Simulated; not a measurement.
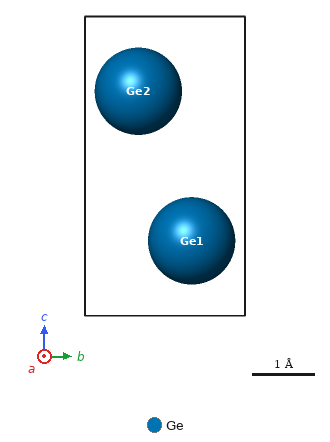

*The structure (spheres-only view of the cell of the calculation, along the a axis; atoms are numbered from 1 in the order of the input). An atom can appear more than once, as a periodic image.*

Ge: single-point calculation

System: Ge (P6₃/mmc, 2 atoms in the cell).
Method: DFT, PBE, all-electron LAPW, scalar-relativistic.

The structure was built on a prototype by a generator; it need not be a known phase.

Input file
```yaml
crystal:
  lattice:
    - [3.00316585, 0.0, 0.0]
    - [-1.501582925, 2.6008179178, 0.0]
    - [0.0, 0.0, 4.8651286769]
  atoms:
    - { symbol: Ge, position: [0.3333333333, 0.6666666667, 0.25] }
    - { symbol: Ge, position: [0.6666666667, 0.3333333333, 0.75] }
kpoints:
  mp_grid: { grid: [11, 11, 6] }
scf:
  occupations: { method: fermi_dirac, width: 0.05 }
  max_iter: 100
hamiltonian:
  xcs: pbe
  pseudopotentials: { kind: all_electron, lapw: { basis_error: 0.001 } }
output:
  forces: true
  stress: true
  eigenvalues: true
  populations: true
```

Launched with:
```bash
dft run input.yaml --threads 1 --pin off --max-ram 2048MiB --backend cpu --events-out ev --progress --plain --runs-dir out
```

What the program printed
```
Error: YAML parse error: error: line 15 column 3: unknown field `xcs`, expected one of xc, dispersion, noncollinear_xc, pseudopotentials, hubbard, deformation_potential_offset, integrals
  --> <input>:15:3
   |
13 |   max_iter: 100
14 | hamiltonian:
15 |   xcs: pbe
   |   ^ unknown field `xcs`, expected one of xc, dispersion, noncollinear_xc, pseudopotentials, hubbard, deformation_potential_offset, integrals
16 |   pseudopotentials: { kind: all_electron, lapw: { basis_error: 0.00…
17 | output:
   |
```

What the run reported

| quantity | value |
| --- | --- |
| outcome | refused by the program |
| space group (tolerance 0.01 Å) | P6₃/mmc (194) |
| hardware | 1 thread of Arm Neoverse V1, 112 GiB of memory available, shared host |

A setting was made wrong on purpose: a misspelt key (`hamiltonian.xc`). The program refused the input: “YAML parse error: error: line 15 column 3: unknown field `xcs`, expected one of xc, dispersion, noncollinear_xc, pseudopotentials, hubbard, deformation_potential_offset, integrals --> <input>:15:3 | 13 | max_iter: 100 14 | hamiltonian: 15 | xcs: pbe | ^ unknown field `xcs`, expected one of xc, dispersion, …”

Cost: the run behind this (2 atoms in its input) lasted 0.02 s of wall time on one thread of Arm Neoverse V1. The machine was shared with other jobs. The program was a development build.
